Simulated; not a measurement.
Run report: KHO, single-point calculation

KHO, computed with rPW86-PBE/aug-pcseg-1, RKS, dispersion D3(BJ).

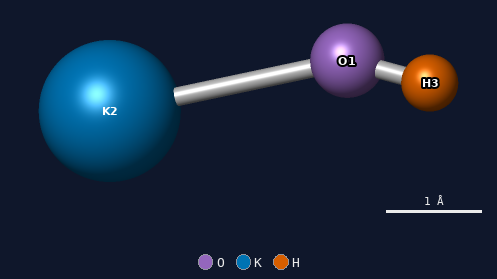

**Figure 1.** The input geometry (ball-and-stick view, seen at an oblique angle; atoms are numbered from 1 in the order of the input). Sticks mark near contacts. Bond lengths as drawn: H–O 0.98 Å and K–O 2.63 Å.

Input file
```yaml
crystal:
  periodic: [false, false, false]
  atoms:
    - symbol: O
      position_ang: [-0.405450, 0.250770, 0.916790]
    - symbol: K
      position_ang: [1.978780, -0.015060, 1.999950]
    - symbol: H
      position_ang: [-1.366600, 0.419550, 0.965110]
basis:
  gaussian:
    orbitals: aug-pcseg-1.json
    ghost_atoms: [{symbol: S, position_ang: [1.439380, -0.386340, -1.000220]}, {symbol: C, position_ang: [-0.168450, -0.076280, -0.614940]}, {symbol: S, position_ang: [-1.445040, -0.089270, -1.654360]}]
total_charge: 0
hamiltonian: {xc: {name: rPW86-PBE}, dispersion: d3bj}
```

Run on 1 thread of Intel Xeon @ 2.70GHz, 189 GiB of memory available, shared host.

Launch command:
```bash
dft run input.yaml --threads 1 --pin off --max-ram 2610MiB --events-out events.jsonl --progress --plain --runs-dir runs
```

What the program printed
```
Functional definition: rPW86-PBE
  name "rPW86-PBE"
  exchange = rpw86_x
  correlation = pbe_c
1165 factors; their error is unknown
mean field evaluation 1: about -18390.4805 eV, gradient 7.7e1 eV
mean field evaluation 2: about -18117.9995 eV, gradient 1.5e2 eV
mean field evaluation 4: about -18392.9934 eV, gradient 6.7e1 eV
mean field evaluation 8: about -18402.0148 eV, gradient 7.5e-2 eV
mean field evaluation 16: about -18401.9867 eV, gradient 3.3e-5 eV
mean field -18401.98671854 eV, -676.2605385918 hartree, gradient 3.3e-5 eV, S^2 0.000000; 2 other end points of the search recorded, 0 dependent functions left out
reference -18401.98688083 eV, -676.2605445558 hartree; 14, 14 occupied and 128, 128 virtual orbitals, 1165 factors
Total energy: -18402.00699222 eV, -676.2612836358 hartree
```

Key numbers

| quantity | value |
| --- | --- |
| outcome | converged |
| total energy | −676.261284 hartree |
| SCF energy | −676.260545 hartree |
| dispersion energy | −0.000739 hartree |
| basis functions | 142 |
| SCF solution under orbital rotations | stable |
| wall time | 12 s |
| peak memory | 0.28 GiB |
